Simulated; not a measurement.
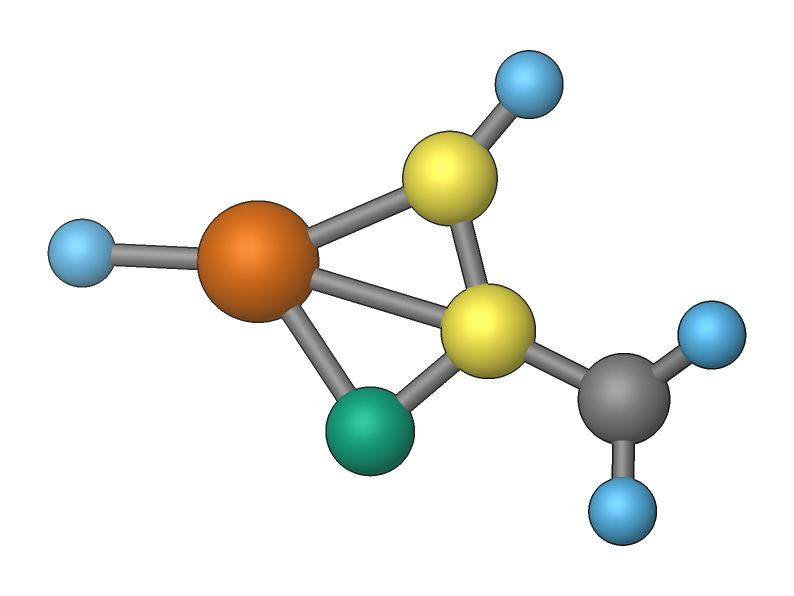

Colours: nitrogen grey, carbon yellow, aluminium orange, oxygen teal, hydrogen blue.

Give the formula.

C2H4AlNO, 9 atoms: 2 carbon, 4 hydrogen, 1 aluminium, 1 nitrogen and 1 oxygen.

Count the bonded pairs by element.

2 N–H, 2 C–Al, 1 C–N, 1 Al–H, 1 C–C, 1 Al–O, 1 C–H, 1 C–O. Sticks follow a distance rule.

More results for the same structure follow; atom numbers are the same in all pictures, views and colours differ. The computed structure is the end point of a PBE0-D4/def2-TZVP optimisation.

**Thermal motion**

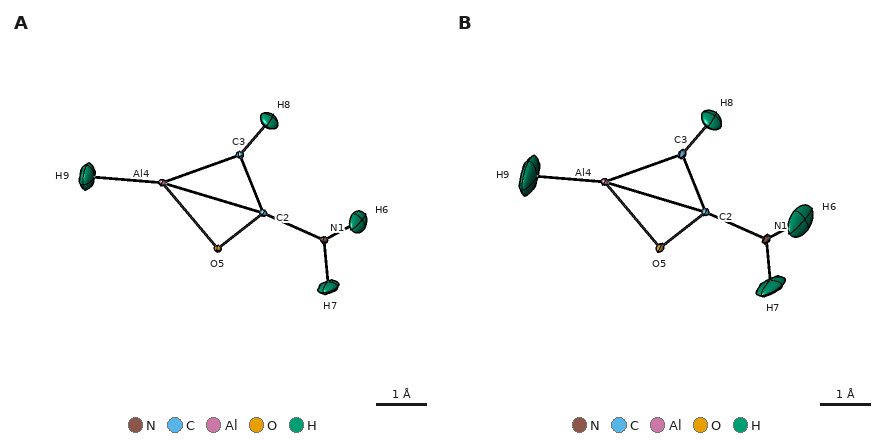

Displacement ellipsoids at the 50 % level, from the internal vibrations of the free molecule (harmonic, no overall translation or rotation; no half-axis is drawn under 0.075 Å). Vibrations computed with RKS PBE0-D4/def2-TZVP. One panel is for 100 K, the other for 600 K.

Which panel is for 600 K?

B.

How much does the mean-square displacement of N1 grow, and why?

U_eq goes from 0.0016 to 0.0050 Å², a factor of 3.0. Modes below kT (417 cm⁻¹ at 600 K) grow about in proportion to T, and the lowest lies at 147 cm⁻¹; the mean-square amplitude of a mode is its zero-point value times coth(ħω/2kT), which comes close to 1 only above about 3kT.

**Vibrations**

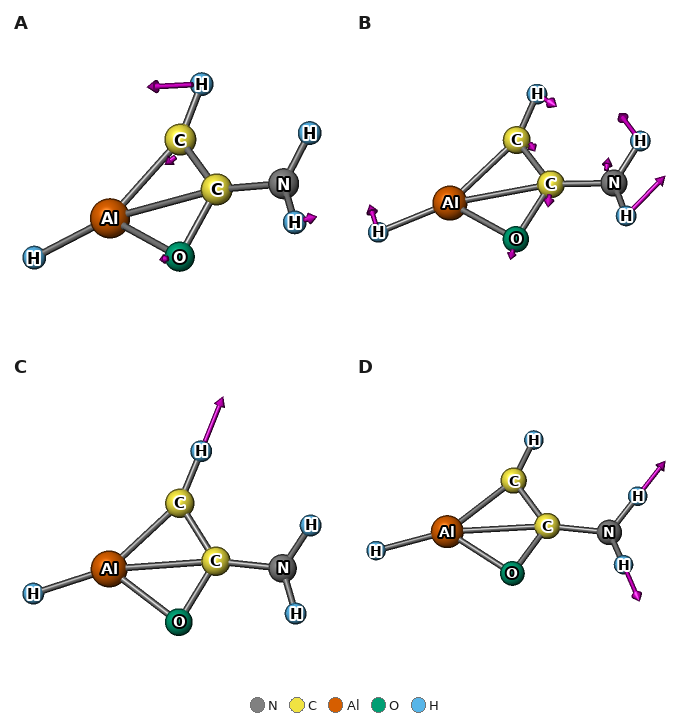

4 normal modes of one molecule or complex, as arrows. Harmonic vibrations computed with RKS PBE0-D4/def2-TZVP at a stationary point of the same level.

Match the panels to the wavenumbers 392 cm⁻¹, 823 cm⁻¹, 3271 cm⁻¹, 3629 cm⁻¹.

A: 823 cm⁻¹
B: 392 cm⁻¹
C: 3271 cm⁻¹, C–H stretching
D: 3629 cm⁻¹, in-phase stretching of 2 N–H bonds

**Charges**

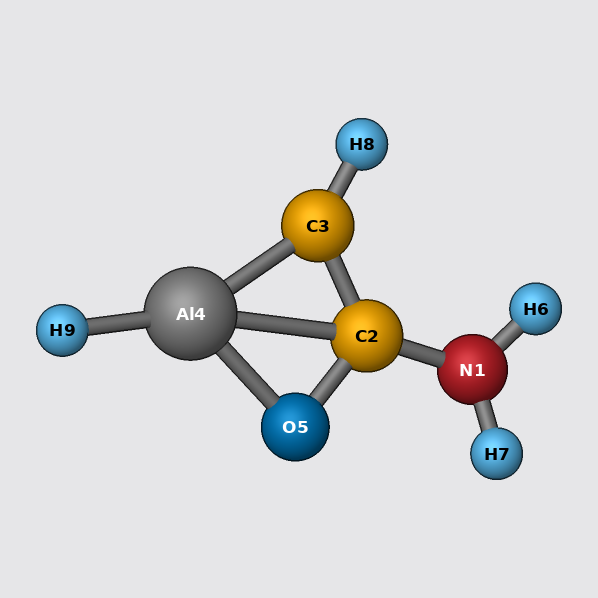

The questions are on Mulliken charges. Level of theory: RKS ωB97M-V/def2-TZVPP.

List the Mulliken charges.

```csv
atom,value (e)
N1,−0.25
C2,0.45
C3,−0.50
Al4,0.45
O5,−0.45
H6,0.14
H7,0.15
H8,0.08
H9,−0.05
```

Mulliken values depend strongly on the basis set and can even reverse the polarity of a bond.

Wall-clock times with 9 atoms in the input: wB97M-V/def2-TZVPP single point, 16 s; PBE0-D4/def2-TZVP relaxation, 52 s; PBE0-D4/def2-TZVP vibrational analysis, 3.1 min. They ran on 2 threads of Arm Neoverse V1. Launch command: `dft run in.yaml --threads 2 --pin off --events-out ev --progress --plain --max-ram 4352MiB`. Each time covers all that its run computed. The hosts were shared, and the program was a development build.
